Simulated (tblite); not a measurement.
# Geometry relaxation, with input and output: C$_{5}$H$_{10}$SSi (part 1 of 2)

The run: geometry relaxation of C$_{5}$H$_{10}$SSi, SMILES C=C[Si]1(SC)CC1. Method and program: GFN2-xTB geometry optimisation, gas phase (tblite 0.8.0).

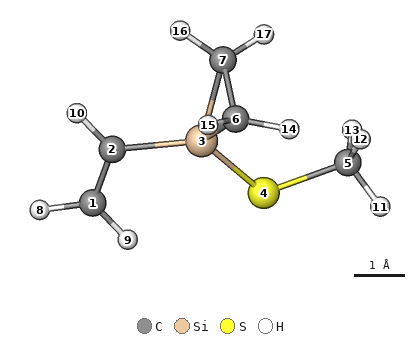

Fig. 1: The structure as given in the input (ball-and-stick view, seen at a tilt; atoms are numbered from 1 in the order of the input).

## Summary

| quantity | value |
| --- | --- |
| outcome | converged |
| total energy | −562.9240 eV |
| hardware | 1 CPU thread, shared host |
| wall time | 2.6 s |
| peak memory | 0.18 GiB |

## Input file
```
{"job": {"kind": "relax", "xc": "GFN2-xTB", "basis": "xTB"}, "charge": 0, "multiplicity": 1}
C     -2.170700    -2.095900     0.064800
C     -2.040900    -0.813300    -0.312000
Si    -0.414900    -0.007500     0.026800
S      1.221900    -1.288800     0.282600
C      2.840400    -0.498700     0.043100
C     -0.277600     1.654300     0.773300
C     -0.292100     1.674500    -0.739600
H     -3.131000    -2.606800    -0.112200
H     -1.356200    -2.637100     0.546800
H     -2.867800    -0.271800    -0.783400
H      3.532600    -0.954200     0.789700
H      2.778300     0.568800     0.289400
H      3.161800    -0.694100    -0.982200
H      0.736700     1.894100     1.179200
H     -1.097900     2.137600     1.352400
H     -1.260200     2.098000    -1.121600
H      0.630700     1.853000    -1.307100
```

The first line tells a small driver script what to run in tblite; the rest is the geometry in Å.

Run as:
```bash
OMP_NUM_THREADS=1 python <driver script> task.json out
```

## What the program printed
```
step      E/eV     max force
  0    -562.30587    2.624
  1    -562.51282    1.068
  2    -562.58720    0.711
  3    -562.64623    0.692
  4    -562.69171    0.652
  5    -562.73081    0.461
  6    -562.75163    0.360
  7    -562.76555    0.319
  8    -562.78030    0.394
  9    -562.79785    0.423
 10    -562.81352    0.385
 11    -562.82375    0.176
 12    -562.82877    0.168
 13    -562.83254    0.177
 14    -562.83734    0.243
 15    -562.84172    0.195
 16    -562.84490    0.110
 17    -562.84717    0.123
 18    -562.84925    0.129
 19    -562.85152    0.145
 20    -562.85388    0.135
 21    -562.85600    0.144
 22    -562.85804    0.127
 23    -562.86060    0.148
 24    -562.86429    0.173
 25    -562.86877    0.192
 26    -562.87267    0.177
 27    -562.87527    0.138
 28    -562.87717    0.148
 29    -562.87955    0.153
 30    -562.88285    0.173
 31    -562.88601    0.161
 32    -562.88803    0.093
 33    -562.88929    0.082
 34    -562.89049    0.092
 35    -562.89189    0.121
 36    -562.89327    0.102
 37    -562.89440    0.073
 38    -562.89541    0.079
 39    -562.89656    0.092
 40    -562.89787    0.135
 41    -562.89912    0.125
 42    -562.90004    0.075
 43    -562.90062    0.065
 44    -562.90106    0.057
 45    -562.90154    0.077
 46    -562.90217    0.073
 47    -562.90291    0.088
 48    -562.90354    0.073
 49    -562.90394    0.060
 50    -562.90427    0.060
 51    -562.90469    0.050
 52    -562.90524    0.060
 53    -562.90566    0.049
 54    -562.90604    0.059
 55    -562.90643    0.061
 56    -562.90707    0.096
 57    -562.90801    0.114
 58    -562.90916    0.085
 59    -562.91038    0.081
 60    -562.91172    0.086
 61    -562.91345    0.139
 62    -562.91550    0.155
 63    -562.91684    0.104
 64    -562.91711    0.166
 65    -562.91841    0.054
 66    -562.91883    0.049
 67    -562.92013    0.067
 68    -562.92071    0.053
 69    -562.92103    0.032
 70    -562.92115    0.029
 71    -562.92127    0.027
 72    -562.92145    0.026
 73    -562.92162    0.022
 74    -562.92176    0.023
 75    -562.92186    0.026
 76    -562.92198    0.024
 77    -562.92212    0.026
 78    -562.92223    0.024
 79    -562.92229    0.021
 80    -562.92233    0.016
 81    -562.92238    0.015
 82    -562.92245    0.016
 83    -562.92253    0.023
 84    -562.92261    0.026
 85    -562.92269    0.027
 86    -562.92278    0.024
 87    -562.92285    0.020
 88    -562.92290    0.017
 89    -562.92294    0.015
 90    -562.92297    0.015
 91    -562.92303    0.020
 92    -562.92312    0.020
 93    -562.92320    0.017
 94    -562.92326    0.018
 95    -562.92332    0.020
 96    -562.92340    0.026
 97    -562.92352    0.030
 98    -562.92366    0.036
 99    -562.92372    0.028
100    -562.92382    0.023
101    -562.92387    0.022
102    -562.92393    0.014
103    -562.92397    0.010
104    -562.92400    0.009
```

## Trajectory as extended XYZ (Å, eV, eV/Å), 13 of the 105 frames kept, from step=0 to step=104
```
17
Properties=species:S:1:pos:R:3:forces:R:3 step=0 energy=-562.30587
C    -2.1707   -2.0959    0.0648   -0.7990   0.5320  -0.4280
C    -2.0409   -0.8133   -0.3120   -0.2270  -1.2660   0.5340
Si   -0.4149   -0.0075    0.0268   -0.7060  -0.6200  -0.5310
S     1.2219   -1.2888    0.2826    0.5520  -1.3890   0.2610
C     2.8404   -0.4987    0.0431    0.3910   0.3650   0.6050
C    -0.2776    1.6543    0.7733    0.8850   1.6140   1.8700
C    -0.2921    1.6745   -0.7396   -0.8840   0.6110  -1.3240
H    -3.1310   -2.6068   -0.1122    0.7410   0.0300   0.2080
H    -1.3562   -2.6371    0.5468   -0.4790   0.1760  -0.2820
H    -2.8678   -0.2718   -0.7834    0.4550  -0.2760   0.2590
H     3.5326   -0.9542    0.7897   -0.5350   0.1520  -0.7240
H     2.7783    0.5688    0.2894   -0.0070  -0.2960  -0.3600
H     3.1618   -0.6941   -0.9822    0.0390   0.2070   0.3290
H     0.7367    1.8941    1.1792   -1.0480  -0.0210  -0.0130
H    -1.0979    2.1376    1.3524    0.8760  -0.2140  -0.7290
H    -1.2602    2.0980   -1.1216    1.4650  -0.2990  -0.0880
H     0.6307    1.8530   -1.3071   -0.7200   0.6920   0.4130
17
Properties=species:S:1:pos:R:3:forces:R:3 step=9 energy=-562.79785
C    -2.2313   -2.1464    0.0692    0.1000  -0.0660   0.0320
C    -2.0363   -0.8763   -0.2542    0.0870   0.0050  -0.0110
Si   -0.3811   -0.0249    0.0127   -0.2890   0.0850  -0.1800
S     1.2414   -1.4189    0.2892    0.0340  -0.1020  -0.0410
C     2.8091   -0.5056    0.0588   -0.0660   0.0100  -0.0650
C    -0.2303    1.6791    0.7924   -0.0350   0.1990  -0.3720
C    -0.2659    1.6897   -0.7699    0.1560   0.1140   0.2590
H    -3.1535   -2.6887   -0.1043    0.1240   0.1770   0.0210
H    -1.4260   -2.7030    0.5303   -0.1620  -0.0640  -0.0540
H    -2.8242   -0.2965   -0.7325    0.1730  -0.1350   0.1770
H     3.5177   -0.9493    0.7510   -0.0070   0.0250   0.0020
H     2.6961    0.5516    0.2643   -0.1250   0.0070   0.0710
H     3.1556   -0.6481   -0.9606   -0.0520  -0.0180  -0.0150
H     0.7145    1.9710    1.2319    0.0110   0.0050  -0.0360
H    -1.0465    2.1845    1.2864   -0.0540  -0.0500  -0.0280
H    -1.1633    2.1262   -1.1996    0.1620  -0.1280   0.0970
H     0.6170    2.0676   -1.2749   -0.0550  -0.0640   0.1410
17
Properties=species:S:1:pos:R:3:forces:R:3 step=17 energy=-562.84717
C    -2.2063   -2.1724    0.0795    0.0090  -0.0050   0.0240
C    -1.9858   -0.9034   -0.2290   -0.0370   0.0080   0.0080
Si   -0.3591   -0.0071   -0.0114   -0.1040  -0.0530   0.0380
S     1.2160   -1.4545    0.2541    0.0680   0.0060  -0.0140
C     2.7615   -0.5062    0.0517    0.0260   0.0060  -0.0210
C    -0.2293    1.7042    0.7773   -0.0080  -0.0170  -0.0730
C    -0.2164    1.7160   -0.7676    0.0310  -0.0390   0.0090
H    -3.1614   -2.6437   -0.1011    0.0390   0.0050   0.0390
H    -1.4466   -2.7929    0.5269    0.0280   0.0240  -0.0570
H    -2.7950   -0.3322   -0.6651    0.0370   0.0500   0.0170
H     3.4918   -0.9305    0.7328   -0.0330  -0.0200   0.0650
H     2.6061    0.5409    0.2827   -0.0500  -0.0120  -0.0020
H     3.1184   -0.6282   -0.9659   -0.0610   0.0560  -0.0580
H     0.7080    1.9968    1.2328   -0.0560   0.0280   0.0560
H    -1.0695    2.1949    1.2470    0.0280  -0.0270   0.0180
H    -1.1129    2.1203   -1.2172    0.0710   0.0340  -0.0400
H     0.6736    2.1100   -1.2374    0.0120  -0.0470  -0.0080
17
Properties=species:S:1:pos:R:3:forces:R:3 step=26 energy=-562.87267
C    -2.1923   -2.1758    0.0860    0.0140  -0.0050   0.0010
C    -1.9859   -0.8973   -0.1936   -0.0670  -0.0080  -0.0330
Si   -0.3532   -0.0180    0.0022   -0.1640  -0.0660   0.0050
S     1.1979   -1.4879    0.2088    0.1080   0.0130  -0.0080
C     2.7095   -0.4842    0.0350   -0.0040   0.0190   0.0150
C    -0.2342    1.7040    0.7720    0.0010  -0.1060  -0.0250
C    -0.1557    1.6875   -0.7723    0.0360   0.0160   0.0050
H    -3.1542   -2.6541   -0.0394    0.0820   0.0660  -0.0230
H    -1.3954   -2.8056    0.4533   -0.0470   0.0600  -0.0080
H    -2.7913   -0.2901   -0.5854   -0.0670  -0.0560   0.0910
H     3.4444   -0.9068    0.7125    0.0410   0.0020  -0.0490
H     2.5051    0.5443    0.3077    0.0080   0.0000   0.0080
H     3.0606   -0.5427   -0.9920   -0.0170  -0.0050   0.0520
H     0.6644    2.0213    1.2831    0.0060   0.0110   0.0040
H    -1.1105    2.1649    1.2068    0.0400   0.0330  -0.0800
H    -0.9918    2.1412   -1.2821   -0.0470  -0.0090  -0.0140
H     0.7757    2.0115   -1.2126    0.0790   0.0350   0.0580
17
Properties=species:S:1:pos:R:3:forces:R:3 step=35 energy=-562.89189
C    -2.1911   -2.1766    0.0839   -0.0040  -0.0100   0.0050
C    -2.0257   -0.8866   -0.1659   -0.0100  -0.0260   0.0100
Si   -0.3721   -0.0384   -0.0096   -0.1060  -0.0450   0.0370
S     1.1967   -1.4983    0.1829    0.0330   0.0260   0.0310
C     2.6822   -0.4536    0.0295   -0.0270   0.0020  -0.0010
C    -0.2384    1.6824    0.7597   -0.0210  -0.0290  -0.0360
C    -0.0881    1.6537   -0.7784    0.0180   0.0910   0.0450
H    -3.1470   -2.6693   -0.0088    0.0280   0.0130   0.0080
H    -1.3598   -2.7909    0.3935   -0.0500  -0.0180  -0.0350
H    -2.8705   -0.2833   -0.4719    0.0520  -0.0140   0.0290
H     3.4443   -0.8793    0.6738    0.0070  -0.0170  -0.0200
H     2.4498    0.5556    0.3453    0.0440   0.0190   0.0190
H     3.0149   -0.4645   -1.0039    0.0020   0.0110   0.0090
H     0.6317    2.0095    1.3131   -0.0040  -0.0470  -0.0020
H    -1.1326    2.1652    1.1264    0.0160   0.0210   0.0060
H    -0.8812    2.1382   -1.3251   -0.0340   0.0180  -0.0620
H     0.8798    1.9483   -1.1544    0.0550   0.0050  -0.0430
17
Properties=species:S:1:pos:R:3:forces:R:3 step=43 energy=-562.90062
C    -2.2013   -2.1934    0.0815   -0.0050   0.0020  -0.0250
C    -2.0454   -0.8975   -0.1429    0.0090  -0.0090  -0.0210
Si   -0.3973   -0.0363   -0.0212   -0.0220  -0.0320  -0.0140
S     1.1929   -1.4697    0.2086    0.0330   0.0040   0.0200
C     2.6789   -0.4286    0.0327   -0.0040  -0.0120  -0.0010
C    -0.2519    1.6801    0.7439    0.0030  -0.0080   0.0040
C    -0.0599    1.6535   -0.7887   -0.0030  -0.0060   0.0200
H    -3.1602   -2.6822    0.0043    0.0100   0.0070   0.0230
H    -1.3634   -2.8194    0.3462   -0.0330   0.0100  -0.0290
H    -2.8986   -0.2855   -0.4035    0.0200  -0.0320   0.0130
H     3.4530   -0.8842    0.6412    0.0090   0.0030   0.0070
H     2.4739    0.5769    0.3807    0.0140  -0.0200   0.0190
H     2.9892   -0.4184   -1.0078   -0.0390   0.0150  -0.0070
H     0.6169    1.9515    1.3267    0.0300   0.0560  -0.0120
H    -1.1316    2.1951    1.0993   -0.0080   0.0220  -0.0130
H    -0.8273    2.1464   -1.3668   -0.0120   0.0180   0.0190
H     0.9252    1.9236   -1.1439   -0.0010  -0.0190  -0.0030
17
Properties=species:S:1:pos:R:3:forces:R:3 step=52 energy=-562.90524
C    -2.2087   -2.2082    0.0691    0.0140   0.0180  -0.0130
C    -2.0493   -0.9095   -0.1391   -0.0110   0.0090   0.0150
Si   -0.4034   -0.0385   -0.0212   -0.0450  -0.0390  -0.0090
S     1.1941   -1.4605    0.2434    0.0200   0.0140   0.0120
C     2.6742   -0.4168    0.0397   -0.0100  -0.0020   0.0050
C    -0.2505    1.6831    0.7362    0.0060   0.0100  -0.0100
C    -0.0465    1.6457   -0.7938    0.0010  -0.0070   0.0110
H    -3.1763   -2.6858    0.0264    0.0430   0.0180  -0.0210
H    -1.3684   -2.8481    0.2894   -0.0300   0.0230  -0.0020
H    -2.9102   -0.2925   -0.3613    0.0340  -0.0160   0.0170
H     3.4683   -0.8875    0.6095    0.0160  -0.0230  -0.0160
H     2.4887    0.5790    0.4237   -0.0170  -0.0020   0.0220
H     2.9434   -0.3768   -1.0114   -0.0180   0.0030   0.0000
H     0.6148    1.9627    1.3201    0.0360   0.0180   0.0190
H    -1.1280    2.2144    1.0731   -0.0190  -0.0050   0.0040
H    -0.7977    2.1608   -1.3736   -0.0110  -0.0270  -0.0220
H     0.9484    1.8905   -1.1400   -0.0090   0.0070  -0.0130
```

Hardware: one thread of Intel Xeon at 2.5 GHz. The machine was shared with other jobs.
